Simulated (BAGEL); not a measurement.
**[CH3]− (SMILES [CH3-]): HF/6-31G(d) (density fitting with cc-pvqz-jkfit, spherical functions)**

Aim: the vertical singlet–triplet gap of [CH3]− at HF/6-31G* (density fitting with cc-pvqz-jkfit, spherical functions), from 2 runs. 

Program for the calculation: BAGEL 1.2.2.

**1. Starting point**

[CH3]− has 4 atoms, charge -1, and is taken as a singlet. SMILES: `[CH3-]`. Geometry: relaxed at PBE0-D4/def2-TZVPD.

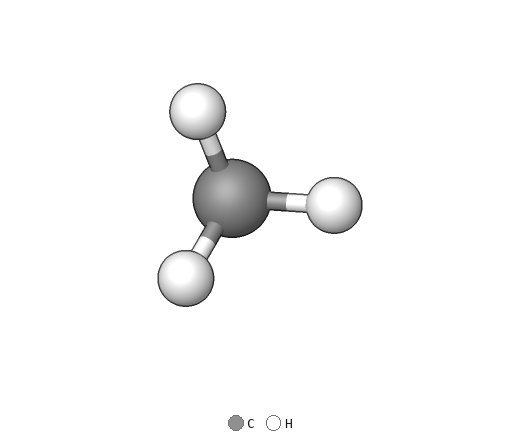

Viewed from a chosen angle; carbon grey, hydrogen white.

**2. The energy at HF/6-31G(d) (density fitting with cc-pvqz-jkfit, spherical functions)**

input.json reads:

```json
{ "bagel": [

{
  "title": "molecule",
  "basis": "6-31gs.json",
  "df_basis": "cc-pvqz-jkfit",
  "angstrom": true,
  "geometry": [
    { "atom": "C", "xyz": [   -0.146350,   -0.155270,    0.261210 ] },
    { "atom": "H", "xyz": [    0.134550,    0.900100,    0.465250 ] },
    { "atom": "H", "xyz": [   -0.783290,   -0.107350,   -0.647820 ] },
    { "atom": "H", "xyz": [    0.795090,   -0.637480,   -0.078660 ] }
  ]
},
{
  "title": "hf",
  "charge": -1
},
{
  "title": "print",
  "file": "orbitals.molden",
  "orbitals": true
}

]}
```

The basis set 6-31G* is read from a file made from the Basis Set Exchange's data (not shown).

Started as:

```sh
BAGEL_NUM_THREADS=1 BAGEL input.json > input.out
```

Output:

```text
* using 1 threads per process

  ===============================================================
  ===============================================================

  *** Geometry ***

  { "atom" : "C", "xyz" : [     -0.276561,     -0.293418,      0.493615 ] },
  { "atom" : "H", "xyz" : [      0.254263,      1.700942,      0.879195 ] },
  { "atom" : "H", "xyz" : [     -1.480204,     -0.202862,     -1.224202 ] },
  { "atom" : "H", "xyz" : [      1.502502,     -1.204663,     -0.148646 ] },

  Number of auxiliary basis functions:      259

  Since a DF basis is specified, we compute 2- and 3-index integrals:
    o Being stored without compression. Storage requirement is 0.001 GB

  Number of basis functions:       20
  Number of electrons      :        9

    * METHOD: MOLECULE                             0.03

  *** RHF ***

  === Nuclear Repulsion ===
     9.4756652257

      * DIIS with orbital gradients will be used.

  === RHF iteration (6-31gs.json) ===
      0        -39.35306527          0.05251415           0.00
      1        -39.44588773          0.02097410           0.00
      2        -39.46563198          0.00230604           0.00
      3        -39.46595531          0.00028680           0.00
      4        -39.46597283          0.00012712           0.00
      5        -39.46597788          0.00002869           0.00
      6        -39.46597810          0.00000463           0.00
      7        -39.46597811          0.00000082           0.00
      8        -39.46597811          0.00000030           0.00
      9        -39.46597811          0.00000002           0.00
     10        -39.46597811          0.00000001           0.00
    * SCF iteration converged.

    * Permanent dipole moment:
           (   -0.306251,    -0.324940,     0.546653) a.u.

    * METHOD: HF                                   0.03

    * METHOD: PRINT                                0.00

  ===============================================================
```

Run time: 0.24 s. Hardware: 1 thread of Arm Neoverse V2, shared host.

**3. The triplet, same level**

input.json reads:

```json
{ "bagel" : [

{
  "title" : "molecule",
  "basis" : "6-31gs.json",
  "df_basis" : "cc-pvqz-jkfit",
  "angstrom" : true,
  "geometry" : [
    { "atom" : "C", "xyz" : [      -0.146350,      -0.155270,       0.261210 ] },
    { "atom" : "H", "xyz" : [       0.134550,       0.900100,       0.465250 ] },
    { "atom" : "H", "xyz" : [      -0.783290,      -0.107350,      -0.647820 ] },
    { "atom" : "H", "xyz" : [       0.795090,      -0.637480,      -0.078660 ] }
  ]
},

{ "title" : "uhf", "charge" : -1, "nopen" : 2 },

{ "title" : "print", "file" : "orbitals.molden", "orbitals" : true }

]}
```

The basis set 6-31G* is read from a file made from the Basis Set Exchange's data (not shown).

Started as:

```sh
BAGEL_NUM_THREADS=1 BAGEL input.json > input.out
```

Output:

```text
* using 1 threads per process

  ===============================================================
  ===============================================================

  *** Geometry ***

  { "atom" : "C", "xyz" : [     -0.276561,     -0.293418,      0.493615 ] },
  { "atom" : "H", "xyz" : [      0.254263,      1.700942,      0.879195 ] },
  { "atom" : "H", "xyz" : [     -1.480204,     -0.202862,     -1.224202 ] },
  { "atom" : "H", "xyz" : [      1.502502,     -1.204663,     -0.148646 ] },

  Number of auxiliary basis functions:      259

  Since a DF basis is specified, we compute 2- and 3-index integrals:
    o Being stored without compression. Storage requirement is 0.001 GB

  Number of basis functions:       20
  Number of electrons      :        9

    * METHOD: MOLECULE                             0.03

  *** Open-shell HF ***

  === Nuclear Repulsion ===
     9.4756652257

      * DIIS with orbital gradients will be used.

  === UHF iteration (6-31gs.json) ===
      0        -39.24734921          0.05419284           0.00
      1        -39.28785855          0.01888554           0.00
      2        -39.29264915          0.00711106           0.00
      3        -39.29334379          0.00175807           0.00
      4        -39.29344516          0.00043488           0.00
      5        -39.29345697          0.00006025           0.00
      6        -39.29345836          0.00002769           0.00
      7        -39.29345898          0.00001244           0.00
      8        -39.29345913          0.00000204           0.00
      9        -39.29345913          0.00000069           0.00
     10        -39.29345913          0.00000015           0.00
     11        -39.29345913          0.00000007           0.00
     12        -39.29345913          0.00000002           0.00
     13        -39.29345913          0.00000001           0.00
     14        -39.29345913          0.00000001           0.00
     15        -39.29345913          0.00000001           0.00
    * SCF iteration converged.

    * S^2 (UHF) is 2.0045

    * Permanent dipole moment:
           (    0.159903,     0.169599,    -0.285278) a.u.

    * METHOD: UHF                                  0.06

    * METHOD: PRINT                                0.00

  ===============================================================
```

Wall time 0.26 s (1 thread of Arm Neoverse V2, shared host).

**4. What came out**

Level: HF/6-31G* (density fitting with cc-pvqz-jkfit, spherical functions).

```
                                                      quantity         value
                                         singlet: total energy  -39.46598 Eh
                                          singlet: HOMO energy       0.35 eV
                                          singlet: LUMO energy      14.15 eV
singlet: HOMO–LUMO gap (to an unbound level, set by the basis)      13.79 eV
                                         triplet: total energy  -39.29346 Eh
                                                 triplet: ⟨S²⟩         2.005
              vertical energy of the triplet above the singlet      4.694 eV
```

What this shows: At this shape the triplet lies 4.69 eV (108 kcal/mol) above the singlet. For an anion a state so high probably lies above electron detachment. The HOMO (singlet) lies at positive energy, 0.35 eV: the electron is unbound at this level or held by a compact basis; values depend on the basis.
